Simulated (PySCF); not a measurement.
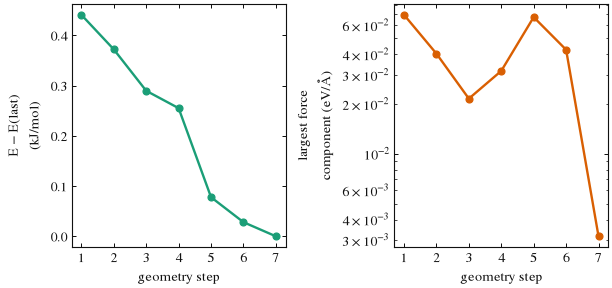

History of a geometry optimisation. The start has point group D2h, which is kept. A held symmetry can leave a saddle point.

- system: FeH4 molecule
- method: PySCF 2.14.0, RKS-based PBE0, Fe def2-TZVP, H def2-TZVP; non-relativistic Hamiltonian; density fitting

> How did it end, and what did it gain?

The optimisation met its thresholds at geometry 7, counting the start as the first. The energy fell by about 0.44 kJ/mol from the first step to the last. The largest force component goes from about 0.07 eV/Å at the start to 3 × 10⁻³ eV/Å at the end.

> By which step was nine tenths of the energy gained?

By step 6 of 7.

Run time: the PySCF run behind this (5 atoms in its input) took 3.6 s (wall time) on 4 threads (processor not recorded).
